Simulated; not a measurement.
# CoGe3Pd: what a guessed cell relaxes into

Where does this trial cell of CoGe3Pd go when cell and atoms are let free?

Method: DFT PBE, scalar-relativistic, plane waves, PAW.

### Step 1. The starting structure

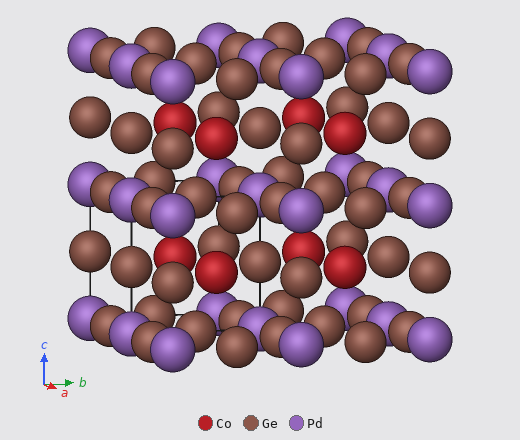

Start, viewed slightly off an axis; cobalt red, germanium brown, palladium purple. 2×2×2 cells are drawn. Atoms on the faces are drawn again on the opposite ones.

Structure file:

```xyz
5
Lattice="4.5556 0.0000 0.0000 0.0000 4.5556 0.0000 0.0000 0.0000 4.5556" Properties=species:S:1:pos:R:3 pbc="T T T"
Co    2.2778    2.2778    2.2778
Ge    2.2778    0.0000    0.0000
Ge    0.0000    2.2778    0.0000
Ge    0.0000    0.0000    2.2778
Pd    0.0000    0.0000    0.0000
```

Recipe of the guess: random cell by space group and Wyckoff sites (Pm-3m, No. 221). Lengths come from tabulated atomic sizes and are only a guess.

### Step 2. Probe: one point on a coarse mesh

input.yaml reads:

```yaml
crystal:
  lattice:
    - [4.55558011, 0.0, 0.0]
    - [0.0, 4.55558011, 0.0]
    - [0.0, 0.0, 4.55558011]
  atoms:
    - { symbol: Co, position: [0.5, 0.5, 0.5], spin: 3.0 }
    - { symbol: Ge, position: [0.5, 0.0, 0.0] }
    - { symbol: Ge, position: [0.0, 0.5, 0.0] }
    - { symbol: Ge, position: [0.0, 0.0, 0.5] }
    - { symbol: Pd, position: [0.0, 0.0, 0.0] }
basis:
  ecutwfc: 420
kpoints:
  mp_grid: { grid: [4, 4, 4] }
hamiltonian:
  xc: pbe
scf:
  occupations: { method: gaussian, width: 0.1 }
  lower_state_search: "off"
output:
  forces: true
  stress: true
  eigenvalues: true
  populations: true
magnetization:
  spin_polarized: true
```

Run with:

```
$ dft run input.yaml --threads 1 --pin off --max-ram 2560MiB --backend cpu --events-out ev --progress --plain --runs-dir out
```

Log, shortened:

```text
[...]
SCF converged after 22 iterations
Magnetization: 1.7603 μB (39.3801 up, 37.6199 down)
Absolute magnetization: 2.1293 μB (∫|ρ↑−ρ↓|, with the PAW one-centre terms)
Spin contamination: 0.1468 ħ² per cell (⟨S²⟩ above its minimum at these occupations)
Per-site moments (μB) at R_I (Å): [(1.9263921187322053, 1.3287786550580678), (-0.013977867043086293, 0.9395883976875001), (-0.013977867043086633, 0.9395883976875001), (-0.01397786704308702, 0.9395883976875001), (-0.014936543813900223, 0.9395883976875001)]
Free energy (F): -24979.137756 eV
[...]
E sigma→0 (E₀):  -24979.128974 eV
Entropy (-TS):   -0.017562 eV (-3.512 meV/atom)
Fermi energy:    11.684064 eV
[...]
--- Forces (eV/Å), atoms counted from 1 ---
  atom   1  Co     0.00000000     0.00000000     0.00000000
  atom   2  Ge    -0.00000000    -0.00000000     0.00000000
  atom   3  Ge     0.00000000    -0.00000000     0.00000000
  atom   4  Ge     0.00000000     0.00000000    -0.00000000
  atom   5  Pd    -0.00000000     0.00000000     0.00000000
[...]
--- Stress (GPa, compression-positive) ---
       16.692188       0.000000       0.000000
        0.000000      16.692188       0.000000
        0.000000       0.000000      16.692188
  P = ⅓ Tr σ = 16.6922 GPa (166.922 kbar)
--- Band table (eV; the first three rows and the last of 20) ---
[...]
--- Löwdin populations: 5 sites ---
  site symbol       q [e]    m [muB]
     0     Co     16.4855     1.9452
     1     Ge     14.3503    -0.0555
     2     Ge     14.3503    -0.0555
     3     Ge     14.3503    -0.0555
     4     Pd     17.1686    -0.0106
  spilling = 0.003832 (of n_electrons = 77.000000)
```

Run time: 12 s. Hardware: 1 thread of Intel Xeon at 2.70GHz, shared host; peak memory 0.45 GiB.

Site by site:

| atom | moment in the atom's sphere (μB) | Löwdin electrons |
| --- | --- | --- |
| Co1 | 1.93 | 16.49 |
| Ge2 | -0.01 | 14.35 |
| Ge3 | -0.01 | 14.35 |
| Ge4 | -0.01 | 14.35 |
| Pd5 | -0.01 | 17.17 |

The Löwdin counts miss 0.30 of the 77 electrons, which the atomic orbitals do not span, so they are no charges.

The probe gives pressure 16.7 GPa, largest force 0.00 eV/Å, gap on this mesh none (metal). A cheap, loose relaxation comes first.

### Step 3. A loose first relaxation

Edit input.yaml of step 2 so:

```diff
@@ -27 +27,6 @@
   spin_polarized: true
+relax:
+  adjacent_minimum: "off"
+  f_tol: 0.04
+  max_steps: 70
+  cell: { stress_tol: 0.4 }
```

Run with:

```
$ dft run input.yaml --threads 1 --pin off --max-ram 2560MiB --backend cpu --events-out ev --progress --plain --runs-dir out
```

Log:

```text
Warning: RAYON_NUM_THREADS=1 ignored (pool sized by the plan → 1); use --threads N
Engine: dft, x86_64-unknown-linux-gnu
Pseudopotentials: kind: paw
Pseudopotential: Co, paw, valence charge 17, recommended cutoff 420 eV (normal), Co.paw
Pseudopotential: Ge, paw, valence charge 14, recommended cutoff 420 eV (normal), Ge.paw
Pseudopotential: Pd, paw, valence charge 18, recommended cutoff 420 eV (normal), Pd.paw
Functional definition: PBE
  parameter kappa = 0.804
  parameter beta = 0.06672455060314922
  exchange = pbe_x(kappa = kappa, mu = beta*pi^2/3)
  correlation = pbe_c(beta = beta)
Crystal: 5 atoms, lattice volume = 94.543 Å³
Basis set: ecut = 420 eV, 1839 PW (Γ), exchange–correlation on 64×64×64 points (8 copies of the dense FFT grid, shifted against one another)
Bands: 48, of which v1, the nominal top of the filled ones, is band 39 counted from 1 (38 counted from 0)
Symmetry: 48 space group operations
Space group: Pm-3m (ITA 221), of the structure as read, at distance tolerance 4.6e-5 Å
Magnetic group: BNS 221.92 (UNI 1594), of the structure as read, at distance tolerance 4.6e-5 Å
k-points: 10 of 64
Non-local potential: Co, projectors of the file, l = 0: 3, l = 1: 2, l = 2: 3, l = 3: 1
Non-local potential: Ge, projectors of the file, l = 0: 2, l = 1: 2, l = 2: 3, l = 3: 1
Non-local potential: Pd, projectors of the file, l = 0: 2, l = 1: 2, l = 2: 2, l = 3: 1
PAW form: soft (Blöchl's): semilocal exchange-correlation on the pseudo side does not see the compensation charge
PAW one-centre angular grid: Co, 590 points (default); XC on 64 Gauss nodes
PAW one-centre angular grid: Ge, 590 points (default); XC on 64 Gauss nodes
PAW one-centre angular grid: Pd, 590 points (default); XC on 64 Gauss nodes
Initial density: superposition of atomic densities (chi_scale 0.1, normalization cell)
Starting moments: Σ|m| = 3 μB on 1 of 5 sites
Initial wavefunctions: pseudopotential atomic-orbital guess
Functional: x = pbe(κ = 0.804, μ = 0.2195149727645171), c = pbe(β = 0.06672455060314922)
SCF iter   1: F=—  HF=-24986.214695 eV  |F-HF|=—  |Δ(HF+E_count)|=         —  Δρ=2.55e-1 (↑7.76e-2 ↓2.55e-1)  dr2=9.55e1  dr2_m=1.30e1  M=0.348 μB ∫|m|=0.420 μB  β_m=0.30  ethr=3.10e-3  ⟨swp⟩=5.9  Hψ=3319  notcnv=0  defer=2
preconditioner: auto → Resta (q_TF=auto, 2.637 Å⁻¹)  ε∞=3.8  [insulator: Δε(μ)=0.157 eV  Ē_g=17.861 eV  σ=0.100 eV  W_gap=0.73  n_scr=26 (ndim 8)  ℏωp=29.8 eV  f_vac=0.000  D(μ)=2.15/eV (n_scr^D=18)  ε∞_Penn≈3.8]
spin=Collinear: Resta preconditioning applied to the charge; magnetization (m = ρ↑ − ρ↓) channel mixes plain (no charge-response kernel on spin).
SCF iter   2: F=—  HF=-24993.627608 eV  |F-HF|=—  |Δ(HF+E_count)|=    7.41e0  Δρ=3.28e-1 (↑3.28e-1 ↓2.29e-1)  dr2=2.78e2  dr2_m=2.25e0  M=2.174 μB ∫|m|=2.638 μB  β_m=0.30  ethr=3.10e-3  ⟨swp⟩=3.9  Hψ=2362  notcnv=0  defer=38
preconditioner: auto → Kerker (q_TF=auto, 2.637 Å⁻¹)  [metal: Δε(μ)=0.071 eV  Ē_g=18.950 eV  σ=0.100 eV  W_gap=0.35  n_scr=26 (ndim 8)  ℏωp=29.8 eV  f_vac=0.000  D(μ)=4.14/eV (n_scr^D=32)]
spin=Collinear: Kerker preconditioning applied to the charge; magnetization (m = ρ↑ − ρ↓) channel mixes plain (no charge-response kernel on spin).
SCF iter   3: F=—  HF=-24979.078990 eV  |F-HF|=—  |Δ(HF+E_count)|=    1.45e1  Δρ=1.21e-1 (↑2.92e-2 ↓1.21e-1)  dr2=1.01e1  dr2_m=4.56e0  M=1.066 μB ∫|m|=1.395 μB  β_m=0.30  ethr=3.10e-3  ⟨swp⟩=3.8  Hψ=2319  notcnv=0  defer=52
SCF iter   4: F=—  HF=-24978.978381 eV  |F-HF|=—  |Δ(HF+E_count)|=   1.01e-1  Δρ=3.70e-2 (↑3.70e-2 ↓3.69e-2)  dr2=4.45e0  dr2_m=8.17e-3  M=2.720 μB ∫|m|=2.939 μB  β_m=0.30  ethr=3.10e-3  ⟨swp⟩=2.0  Hψ=1268  notcnv=0  defer=42
SCF iter   5: F=—  HF=-24980.274142 eV  |F-HF|=—  |Δ(HF+E_count)|=    1.30e0  Δρ=1.98e-1 (↑2.01e-2 ↓1.98e-1)  dr2=3.39e1  dr2_m=9.07e0  M=0.282 μB ∫|m|=0.914 μB  β_m=0.30  ethr=3.10e-3  ⟨swp⟩=2.2  Hψ=1459  notcnv=0  defer=41
SCF iter   6: F=—  HF=-24978.970587 eV  |F-HF|=—  |Δ(HF+E_count)|=    1.30e0  Δρ=3.37e-2 (↑3.08e-2 ↓3.37e-2)  dr2=3.92e0  dr2_m=1.58e-2  M=2.674 μB ∫|m|=2.935 μB  β_m=0.30  ethr=3.10e-3  ⟨swp⟩=2.3  Hψ=1411  notcnv=0  defer=42
SCF iter   7: F=—  HF=-24978.888771 eV  |F-HF|=—  |Δ(HF+E_count)|=   8.18e-2  Δρ=2.61e-2 (↑2.61e-2 ↓1.01e-2)  dr2=4.33e-1  dr2_m=2.35e-1  M=2.402 μB ∫|m|=2.530 μB  β_m=0.30  ethr=3.10e-3  ⟨swp⟩=1.4  Hψ=1138  notcnv=0  defer=39
SCF iter   8: F=—  HF=-24978.925814 eV  |F-HF|=—  |Δ(HF+E_count)|=   3.70e-2  Δρ=2.16e-2 (↑2.16e-2 ↓1.49e-2)  dr2=9.22e-2  dr2_m=2.67e-1  M=2.321 μB ∫|m|=2.408 μB  β_m=0.30  ethr=5.63e-4  ⟨swp⟩=1.0  Hψ=921  notcnv=0  defer=39
SCF iter   9: F=—  HF=-24979.028150 eV  |F-HF|=—  |Δ(HF+E_count)|=   1.02e-1  Δρ=2.34e-2 (↑2.34e-2 ↓1.49e-2)  dr2=1.19e0  dr2_m=3.68e-2  M=2.457 μB ∫|m|=2.582 μB  β_m=0.30  ethr=1.20e-4  ⟨swp⟩=2.0  Hψ=1165  notcnv=0  defer=39
SCF iter  10: F=—  HF=-24979.001036 eV  |F-HF|=—  |Δ(HF+E_count)|=   2.71e-2  Δρ=2.44e-2 (↑1.73e-2 ↓2.44e-2)  dr2=3.96e-2  dr2_m=3.73e-1  M=2.083 μB ∫|m|=2.223 μB  β_m=0.30  ethr=1.20e-4  ⟨swp⟩=2.0  Hψ=1430  notcnv=0  defer=41
SCF iter  11: F=—  HF=-24979.045535 eV  |F-HF|=—  |Δ(HF+E_count)|=   4.45e-2  Δρ=1.45e-2 (↑1.45e-2 ↓1.36e-2)  dr2=1.83e-3  dr2_m=1.71e-1  M=2.107 μB ∫|m|=2.244 μB  β_m=0.30  ethr=5.14e-5  ⟨swp⟩=1.6  Hψ=1010  notcnv=0  defer=41
Mixer restart at iter 11: flushing history
spin-set hold released at iteration 11 (the charge has settled, or the pull on large starting moments outlasts its swing): the magnetisation degrees of freedom join the quasi-Newton model from the next iteration; the mixer history was flushed
SCF iter  12: F=—  HF=-24979.076237 eV  |F-HF|=—  |Δ(HF+E_count)|=   3.07e-2  Δρ=1.80e-2 (↑1.15e-2 ↓1.80e-2)  dr2=3.98e-2  dr2_m=1.88e-1  M=1.958 μB ∫|m|=2.158 μB  β_m=0.30  ethr=2.38e-6  ⟨swp⟩=2.0  Hψ=1786  notcnv=0  defer=39
SCF iter  13: F=—  HF=-24979.095379 eV  |F-HF|=—  |Δ(HF+E_count)|=   1.91e-2  Δρ=1.08e-2 (↑1.08e-2 ↓7.47e-3)  dr2=1.30e-2  dr2_m=6.98e-2  M=2.022 μB ∫|m|=2.211 μB  β_m=0.21  ethr=2.38e-6  ⟨swp⟩=2.0  Hψ=1747  notcnv=0  defer=39
SCF iter  14: F=—  HF=-24979.126509 eV  |F-HF|=—  |Δ(HF+E_count)|=   3.11e-2  Δρ=6.35e-3 (↑6.35e-3 ↓5.90e-3)  dr2=1.38e-3  dr2_m=3.16e-2  M=1.858 μB ∫|m|=2.156 μB  β_m=0.45  ethr=2.38e-6  ⟨swp⟩=2.0  Hψ=1727  notcnv=0  defer=39
SCF iter  15: F=—  HF=-24979.136855 eV  |F-HF|=—  |Δ(HF+E_count)|=   1.03e-2  Δρ=2.03e-3 (↑6.48e-4 ↓2.03e-3)  dr2=2.68e-3  dr2_m=9.78e-4  M=1.756 μB ∫|m|=2.126 μB  β_m=0.67  ethr=1.80e-6  ⟨swp⟩=2.1  Hψ=1878  notcnv=0  defer=40
SCF iter  16: F=—  HF=-24979.137576 eV  |F-HF|=—  |Δ(HF+E_count)|=   7.21e-4  Δρ=9.03e-4 (↑3.01e-4 ↓9.03e-4)  dr2=7.95e-4  dr2_m=1.26e-4  M=1.761 μB ∫|m|=2.129 μB  β_m=0.84  ethr=1.80e-6  ⟨swp⟩=2.0  Hψ=1389  notcnv=0  defer=40
SCF iter  17: F=—  HF=-24979.137606 eV  |F-HF|=—  |Δ(HF+E_count)|=   3.03e-5  Δρ=3.90e-4 (↑5.89e-5 ↓3.90e-4)  dr2=1.30e-4  dr2_m=3.30e-5  M=1.761 μB ∫|m|=2.129 μB  β_m=0.92  ethr=1.03e-6  ⟨swp⟩=1.1  Hψ=928  notcnv=0  defer=40
SCF iter  18: F=—  HF=-24979.137601 eV  |F-HF|=—  |Δ(HF+E_count)|=   4.79e-6  Δρ=6.84e-5 (↑6.84e-5 ↓2.39e-5)  dr2=4.27e-6  dr2_m=1.04e-6  M=1.760 μB ∫|m|=2.128 μB  β_m=0.96  ethr=1.69e-7  ⟨swp⟩=2.0  Hψ=1005  notcnv=0  defer=40
SCF iter  19: F=—  HF=-24979.137756 eV  |F-HF|=—  |Δ(HF+E_count)|=   1.54e-4  Δρ=6.47e-5 (↑1.68e-5 ↓6.47e-5)  dr2=2.97e-6  dr2_m=1.20e-6  M=1.760 μB ∫|m|=2.128 μB  β_m=0.83  ethr=5.55e-9  ⟨swp⟩=2.0  Hψ=1495  notcnv=0  defer=40
SCF iter  20: F=—  HF=-24979.137755 eV  |F-HF|=—  |Δ(HF+E_count)|=   2.23e-7  Δρ=3.07e-5 (↑2.77e-5 ↓3.07e-5)  dr2=1.23e-7  dr2_m=7.14e-7  M=1.761 μB ∫|m|=2.129 μB  β_m=0.79  ethr=3.85e-9  ⟨swp⟩=2.0  Hψ=1409  notcnv=0  defer=40
SCF iter  21: F=-24979.137756 eV  HF=-24979.137756 eV  |F-HF|=4.51e-8  |Δ(HF+E_count)|=   1.46e-7  Δρ=4.94e-6 (↑3.01e-6 ↓4.94e-6)  dr2=5.79e-8  dr2_m=1.84e-9  M=1.760 μB ∫|m|=2.129 μB  ethr=1.30e-10  ⟨swp⟩=10.8  Hψ=3669  notcnv=0
SCF 1 converged in 21 iterations: F = -24979.137756 eV  dr2 = 5.79e-8
relax step   1: F+E_penalty+E_count = -24979.13775555 eV  Δ(F+E_penalty+E_count) = +0.000e0 eV  max|allowed force component| = 1.736e-27 eV/Å  Δτ_max = 0.0000 Å  P = +16.692 GPa  Ω = 94.543 Å³  (21 SCF iters, dr2 threshold 1.00e-7 eV, accepted)
[... 22 lines left out ...]
relax step   2: F+E_penalty+E_count = -24979.87891546 eV  Δ(F+E_penalty+E_count) = -7.412e-1 eV  max|allowed force component| = 1.833e-29 eV/Å  Δτ_max = 0.0000 Å  P = +1.417 GPa  Ω = 109.297 Å³  energy of the carried Pulay correction = -5.293e-3 eV  (14 SCF iters, dr2 threshold 5.00e-7 eV, accepted)
[... 15 lines left out ...]
relax step   3: F+E_penalty+E_count = -24979.88707302 eV  Δ(F+E_penalty+E_count) = -8.158e-3 eV  max|allowed force component| = 1.079e-28 eV/Å  Δτ_max = 0.0000 Å  P = +0.333 GPa  Ω = 110.901 Å³  energy of the carried Pulay correction = -5.823e-3 eV  (9 SCF iters, dr2 threshold 5.00e-7 eV, accepted)
[... 18 lines left out ...]
relax step   4: F+E_penalty+E_count = -24979.89911334 eV  Δ(F+E_penalty+E_count) = -1.204e-2 eV  max|allowed force component| = 5.304e-29 eV/Å  Δτ_max = 0.0000 Å  P = +0.568 GPa  Ω = 110.901 Å³  stress off target by 5.68e-1 GPa  SCF on the basis re-selected at this cell (its energy is not comparable with the rows above)  (12 SCF iters)
[... 15 lines left out ...]
relax step   5: F+E_penalty+E_count = -24979.90050122 eV  Δ(F+E_penalty+E_count) = -1.388e-3 eV  max|allowed force component| = 8.837e-29 eV/Å  Δτ_max = 0.0000 Å  P = +0.060 GPa  Ω = 111.758 Å³  energy of the carried Pulay correction = -2.809e-4 eV  (9 SCF iters, dr2 threshold 5.00e-7 eV, accepted)
[... 12 lines left out ...]
relax step   6: F+E_penalty+E_count = -24979.90076418 eV  Δ(F+E_penalty+E_count) = -2.630e-4 eV  max|allowed force component| = 8.916e-29 eV/Å  Δτ_max = 0.0000 Å  P = +0.055 GPa  Ω = 111.758 Å³  stress off target by 5.54e-2 GPa  SCF on the basis re-selected at this cell (its energy is not comparable with the rows above)  (8 SCF iters)
basis re-selected at this cell: Δ(F+E_penalty+E_count) = -2.630e-4 eV, ΔP = -0.005 GPa vs the last step (what re-selecting the basis moved, of the pressure what is left beyond the Pulay correction that the steps carried, after the strain that the cell walked since its last selection, with what the two solves' SCF thresholds leave and, on support functions, any second-order correction that the steps lacked; it is no measure of the basis error at this ecutwfc). This SCF's stress stands 5.54e-2 GPa from its target on what of the cell is left free (relax.cell.stress_tol is 4.00e-1 GPa) and its largest allowed force component is 8.92e-29 eV/Å (relax.f_tol is 4.00e-2 eV/Å): within both
SCF converged after 8 iterations
Magnetization: 1.7946 μB (39.3973 up, 37.6027 down)
Absolute magnetization: 2.3618 μB (∫|ρ↑−ρ↓|, with the PAW one-centre terms)
Spin contamination: 0.2362 ħ² per cell (⟨S²⟩ above its minimum at these occupations)
Per-site moments (μB) at R_I (Å): [(2.065400075172458, 1.4049728400811219), (-0.026018109473576842, 0.9934658226042841), (-0.026018109473577022, 0.9934658226042841), (-0.026018109473576596, 0.9934658226042841), (-0.018577642248031285, 0.9934658226042841)]
Free energy (F): -24979.900764 eV
Harris-Foulkes:  -24979.900764 eV  (|F-HF|=1.12e-9)
Internal energy: -24979.874432 eV  (E = F + TS)
E sigma→0 (E₀):  -24979.887598 eV
Entropy (-TS):   -0.026332 eV (-5.266 meV/atom)
Fermi energy:    9.171224 eV
--- Per-component energies (eV) ---
  E_band       = -1169.493512
  E_kinetic    = 1288.254114
  E_local      = -13998.422737  (includes V_loc(G=0)·N_el)
  E_nonlocal   = 1930.683415
  E_hartree    = 5981.514231
  E_xc         = -547.127549
  E_vxc        = -600.331656  (∫ρ·V_xc dr)
  E_paw        = -11323.606546  (= ΣΔE_a)
  E_vpaw       = -1752.709403  (= ΣTr[D̂ρ^β])
  E_aug_tail   = 0.001498  (compensation charges beyond the density's cutoff)
  E_ewald      = -8311.170857
  E_smearing   = -0.026332  (= −TS)
  E_closure    = 0.000000  (closes the sum)
  Σ components = -24979.900764   (vs F -24979.900764, Δ=0.00e0)
--- Forces (eV/Å), atoms counted from 1 ---
  atom   1  Co    -0.00000000     0.00000000     0.00000000
  atom   2  Ge     0.00000000     0.00000000    -0.00000000
  atom   3  Ge     0.00000000    -0.00000000    -0.00000000
  atom   4  Ge     0.00000000    -0.00000000    -0.00000000
  atom   5  Pd    -0.00000000    -0.00000000    -0.00000000
  max |Σ_I F_I| component: 1.01e-28 eV/Å
--- Stress (GPa, compression-positive) ---
        0.055368       0.000000      -0.000000
        0.000000       0.055368      -0.000000
       -0.000000      -0.000000       0.055368
  P = ⅓ Tr σ = 0.0554 GPa (0.554 kbar)
--- Band table (eV; the first three rows and the last of 20) ---
  k-point 0 ↑: bands = ["-86.3955", "-76.3360", "-49.7112", "-49.7112", "-49.7112", "-42.1045", "-42.1045", "-42.1045", "-15.6725", "-15.6725", "-15.6662", "-15.6662", "-15.6662", "-15.6513", "-15.6322", "-15.6234", "-15.6234", "-15.6234", "-15.6197", "-15.6197", "-15.5778", "-15.5778", "-15.5778", "-1.5863", "1.1163", "1.1163", "5.2449", "5.2449", "5.2449", "6.2936", "6.2936", "6.2936", "6.6384", "6.6384", "7.6585", "7.6585", "7.6585", "7.7917", "7.7917", "8.7731", "10.9234", "10.9234", "10.9234", "11.8606", "11.8606", "11.8606", "15.5962", "15.5962"]
[... 3 lines left out ...]
--- Relaxed structure (4 steps of the walk, 4 accepted, 2 SCFs on fresh bases) ---
  F+E_penalty+E_count = -24979.90076418 eV   max|allowed force component| = 8.916e-29 eV/Å   (the final SCF, on the basis selected at the relaxed cell)
  cell:  # Å, volume = 111.7576 Å³
    - [4.816803988384407, -4.172848212839012e-34, -2.5679065925163143e-34]
    - [-4.172848212839011e-34, 4.816803988384407, 3.209883240645393e-35]
    - [-6.4197664812907865e-34, -2.246918268451775e-34, 4.816803988384407]
  atoms:
    - { symbol: Co, position: [0.5, 0.5, 0.5] }
    - { symbol: Ge, position: [0.5, -1.6008619202497976e-33, 7.891572846304069e-35] }
    - { symbol: Ge, position: [2.254735098893624e-35, 0.5, 3.0438923835738964e-34] }
    - { symbol: Ge, position: [2.4802086088319875e-34, 2.029261589049609e-34, 0.5] }
    - { symbol: Pd, position: [-9.920834435362394e-34, 9.920834435350716e-34, -9.018940395780108e-35] }
--- Löwdin populations: 5 sites ---
  site symbol       q [e]    m [muB]
     0     Co     16.4878     2.0920
     1     Ge     14.3540    -0.0914
     2     Ge     14.3540    -0.0914
     3     Ge     14.3540    -0.0914
     4     Pd     17.1749    -0.0133
  spilling = 0.003575 (of n_electrons = 77.000000)
```

It took 52 s on 1 thread of Intel Xeon at 2.70GHz, shared host; peak memory 0.5 GiB.

Step by step:

```
step  energy from step 1 (eV/cell)  largest force component (eV/Å)  pressure (GPa)  volume (Å³)
   1                        0.0000                          0.0000           16.69        94.54
   2                       -0.7412                          0.0000            1.42       109.30
   3                       -0.7493                          0.0000            0.33       110.90
   4                       -0.7614                          0.0000            0.57       110.90
   5                       -0.7627                          0.0000            0.06       111.76
   6                       -0.7630                          0.0000            0.06       111.76
```

Step 1 is the start. Steps 4, 6 each repeat the geometry before them on a plane-wave basis chosen anew, so the energy can jump there without any move.

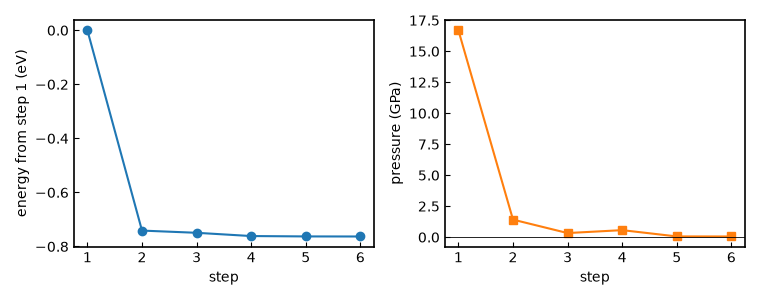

Energy and pressure along the relaxation.

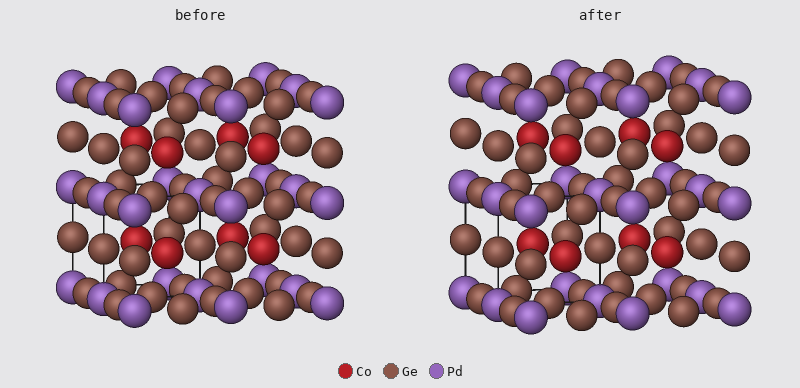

Before and after, at one scale.

|  | before | after | change |
| --- | --- | --- | --- |
| a (Å) | 4.556 | 4.817 | +5.7 % |
| b (Å) | 4.556 | 4.817 | +5.7 % |
| c (Å) | 4.556 | 4.817 | +5.7 % |
| volume (Å³/atom) | 18.91 | 22.35 | +18.2 % |
| shortest distance (Å) | 2.278 | 2.408 | +5.7 % |
| space group (0.01 Å) | Pm-3m | Pm-3m | same |

Forces and stress were held to the start's 48 operations: a distortion of lower symmetry was not tested.

Per atom:

| atom | moment in the atom's sphere (μB) | Löwdin electrons |
| --- | --- | --- |
| Co1 | 2.07 | 16.49 |
| Ge2 | -0.03 | 14.35 |
| Ge3 | -0.03 | 14.35 |
| Ge4 | -0.03 | 14.35 |
| Pd5 | -0.02 | 17.17 |

The Löwdin counts miss 0.28 of the 77 electrons, which the atomic orbitals do not span, so they are no charges.

[end of part 1 of 2]
